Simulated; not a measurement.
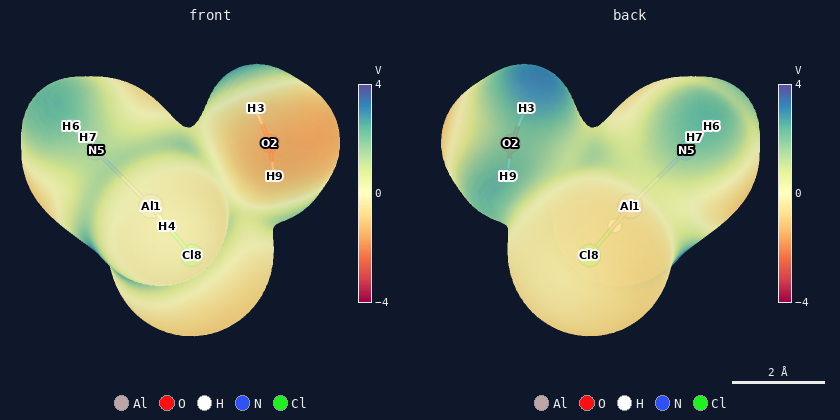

Figure. AlClH$_{3}$N···H$_{2}$O. The electrostatic potential painted on the density surface at 0.004 e/bohr³, seen from the front and from behind; red is negative and blue positive.

Not at a stationary point (largest force 1.0 eV/Å).

The calculation used RKS PBE-D4/6-31G* in the program.

```tsv
atom	x (Å)	y (Å)	z (Å)
Al	0.0329	0.4747	-0.4914
O	-0.0360	0.0074	2.4311
H	-1.0063	-0.0723	2.5391
H	1.3230	-0.4234	-0.7004
N	-1.6118	0.0666	-1.0375
H	-1.8519	-0.8074	-1.5024
H	-2.4421	0.6307	-0.8603
Cl	0.1975	2.5112	0.3476
H	0.1031	0.9924	2.4208
```

> Where is the surface potential most negative and most positive?

The most negative region (about −1.6 V) lies over O2, the most positive (about +3.3 V) over Al1 and H3. O2 is a likely acceptor of a hydrogen bond.

Time and hardware: the PBE-D4/6-31G* relaxation behind this (9 atoms in its input) took 28 s of wall time on one thread of Arm Neoverse V2, with a peak memory of 0.14 GiB. The host was shared, so the time is rough. The program was a development build.
